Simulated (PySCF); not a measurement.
C$_{9}$H$_{5}$F$_{3}$O$_{3}$W (SMILES [O+]#[C-]->[W+]1234(<-[C-]#[O+])(<-[C-]#[O+])(<-[cH]5[cH]->1[cH]->2[cH-]->3[cH]->45)[C](F)(F)F)

Input

```
{"job": {"kind": "uv", "xc": "B3LYP", "basis": "def2-SVPD", "ip": false, "nstates": 10}, "charge": 0, "multiplicity": 1}
W     -0.315759     0.048483    -0.380857
C     -1.212789    -0.914857     1.537309
C     -1.210734     0.505589     1.717084
C      0.145194     0.939044     1.761318
C      0.972101    -0.206469     1.611208
C      0.141436    -1.350322     1.471823
H     -2.092188    -1.555625     1.496217
H     -2.087745     1.139634     1.837203
H      0.491974     1.962155     1.896533
H      2.060111    -0.204704     1.584520
H      0.485923    -2.375754     1.347693
C      1.783202     0.166579    -1.218373
F      1.898581     0.331817    -2.545784
F      2.494913    -0.949590    -0.925701
F      2.479793     1.186942    -0.659927
C     -0.258229     1.805612    -1.347952
O     -0.241415     2.841010    -1.839634
C     -2.118140     0.137120    -1.253561
O     -3.157312     0.179700    -1.740972
C     -0.236459    -1.401002    -1.764934
O     -0.209188    -2.269351    -2.512810
```

Launched as:

```sh
OMP_NUM_THREADS=2 python probes_run.py task.json out
```

Geometry: PBE0-D3(BJ)/def2-SVP; core potentials replace the inner electrons of W.

Theory: PySCF, B3LYP/def2-SVPD, SCF density, gas phase, scalar-relativistic core potentials on the heavy atoms.

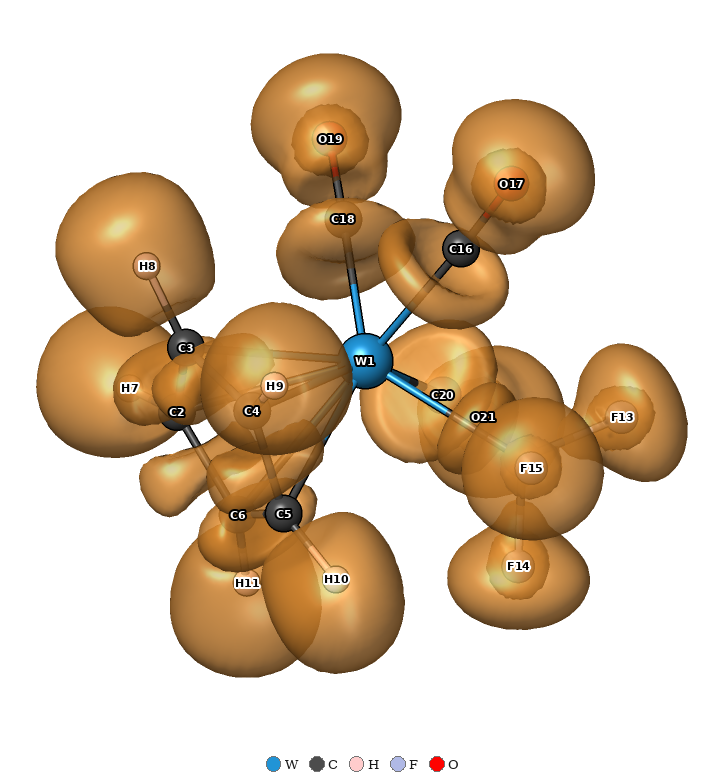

Figure 1. Isosurface of the electron localisation function at 0.75 (orange), seen at a tilt. Only the valence region is drawn (cores and ρ < 0.01 e/Å³ removed).

> What do the ELF domains correspond to?

At this value the surface marks out five regions between bonded C–C atoms (shared pairs), five regions around hydrogen nuclei, four lobes of the valence shell of C pointing towards W (polar bonds), three regions on F in which the atom's valence shell and bonds are merged and three regions on O in which the atom's valence shell and bonds are merged. Along the contacts the grid gives the following. C–O (1.15 Å): the ELF peaks at about 0.85 between the atoms; a short, multiple covalent bond. C–F (1.34 Å): the ELF peaks at about 0.85 between the atoms; a shared but strongly polarised pair.

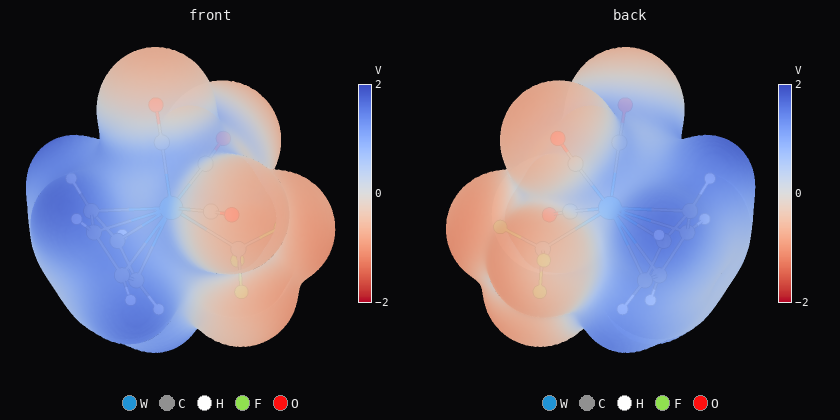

Figure 2. The molecular electrostatic potential painted on the density surface at 0.002 e/bohr³, seen from the front and from behind; the colour scale runs from red (negative) to blue (positive).

> Which sites attract a positive test charge, and which a negative one?

A positive charge is drawn to the negative regions and a negative charge to the positive ones. The most negative region (about −1.0 V) lies over F13, the most positive (about +1.6 V) over H7 and H8.

> What dipole moment does the calculation give?

Its dipole moment is 5.65 D.

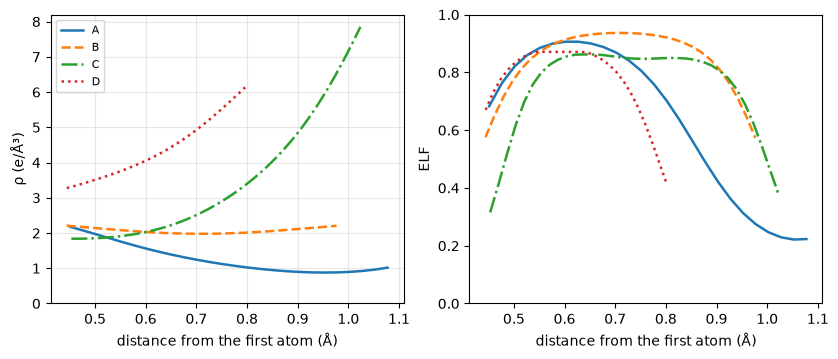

Figure 3. Electron density and ELF along straight lines between neighbouring atoms. The curves leave out the atomic cores.

> Which curve belongs to which contact (C–C, C–F, C–O and C–W)? The first atom named is at distance zero.

Curve A: C–W (2.00 Å): ρ is about 0.9 e/Å³ halfway; the ELF peaks at about 0.90 in the valence shell of C, 0.6 Å from its nucleus, and is about 0.25 at the midpoint. Curve B: C–C (1.42 Å): the density is about 2 e/Å³ at the midpoint; the ELF peaks at about 0.95 between the atoms, as expected for a covalent bond. Curve C: C–F (1.34 Å): ρ is about 2.3 e/Å³ halfway, with its minimum of 1.8 e/Å³ about 0.5 Å from C; the ELF peaks at about 0.85 between the atoms; a shared but strongly polarised pair. Curve D: C–O (1.15 Å): the density is about 3.9 e/Å³ at the midpoint; the ELF peaks at about 0.85 between the atoms; a short, multiple covalent bond.

Cost: the TDDFT B3LYP/def2-SVPD run behind this (21 atoms in its input) needed 3.6 min (wall time) on 2 threads of Intel Xeon Platinum 8259CL, with a peak memory of 3.1 GiB. The host was shared, so the time is rough.
